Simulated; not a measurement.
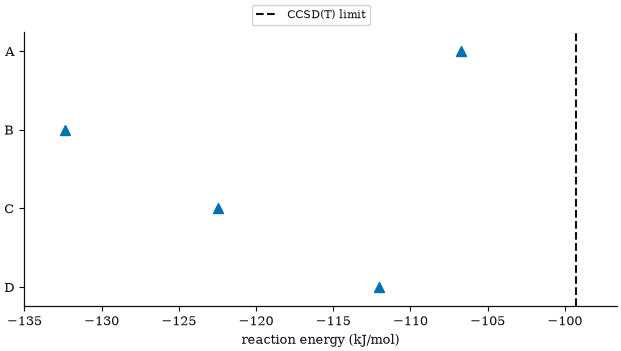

Electronic reaction energy of Si₂H₅SOCl (O[Si]([SiH3])(S)Cl) + GaH₂OBr ([OH][GaH][Br]) → GaSiH₄OBr ([SiH3][O][GaH][Br]) + SiH₃SOCl (O[SiH](S)Cl) (SMILES in brackets) at several levels (functionals in def2-TZVPP unless a basis is named), isolated molecules at PBE0-D4 triple-zeta geometries, minima by their frequencies, no zero-point or thermal terms. The line is frozen-core CCSD(T) at the basis limit (MP2 extrapolated from triple and quadruple zeta, plus CCSD(T) less MP2 in a smaller set). The distance of MP2/def2-QZVPP, HF/def2-SVP and SCS-MP2/def2-QZVPP to the limit includes basis error.

**The letters stand for HF/def2-QZVPP, HF/def2-SVP, MP2/def2-QZVPP and SCS-MP2/def2-QZVPP. Which is which?**

A: MP2/def2-QZVPP (−106.7 kJ/mol); B: HF/def2-QZVPP (−132.4 kJ/mol); C: HF/def2-SVP (−122.4 kJ/mol); D: SCS-MP2/def2-QZVPP (−112.1 kJ/mol).

Note: no scalar relativity up to krypton; outer-core shells are correlated without core-valence functions, which makes the correlated values less sure; one conformer of each flexible molecule.
